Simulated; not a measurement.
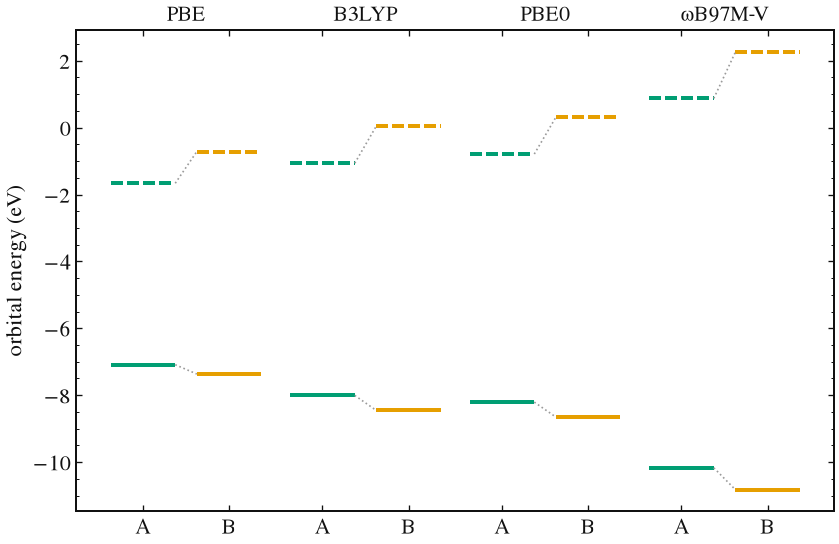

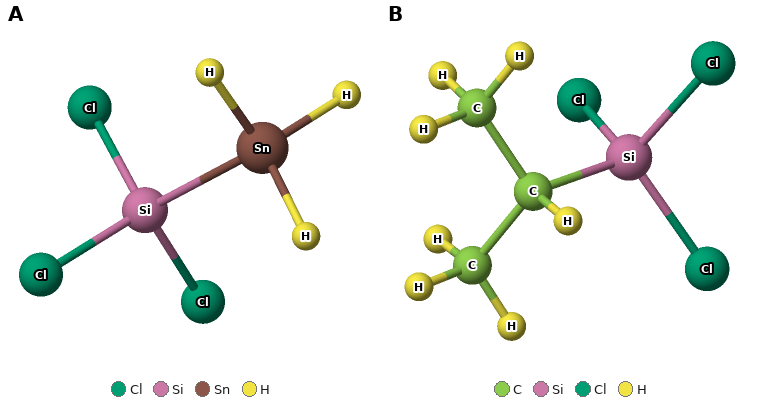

One change: A, SnSiH₃Cl₃ (SMILES Cl[Si](Cl)(Cl)[SnH3]), becomes B, C₃H₇Cl₃Si (SMILES CC(C)[Si](Cl)(Cl)Cl). SnH₃ on Si is replaced by C₃H₇. HOMO (solid) and LUMO (dashed) computed in def2-TZVPP at PBE0-D4/def2-TZVP geometries, both minima by their frequencies, gas phase. Empty levels above zero depend strongly on the basis.

What does the change do to HOMO and LUMO?

PBE: the HOMO falls by 0.28 eV, the LUMO rises by 0.95 eV, and the separation goes from 5.42 to 6.65 eV. B3LYP: the HOMO falls by 0.45 eV, the LUMO rises by 1.11 eV, and the separation goes from 6.94 to 8.50 eV. PBE0: the HOMO falls by 0.44 eV, the LUMO rises by 1.10 eV, and the separation goes from 7.42 to 8.96 eV. ωB97M-V: the HOMO falls by 0.65 eV, the LUMO rises by 1.38 eV, and the separation goes from 11.05 to 13.08 eV.

Do the functionals agree on the effect?

They agree on the direction for both levels; the HOMO shift lies between −0.65 and −0.28 eV and the LUMO shift between 0.95 and 1.38 eV, while the separations themselves differ by up to 6.4 eV between functionals.

Known limits of this run: core potentials past krypton; spin-orbit coupling is left out, and with Sn it can shift these values.
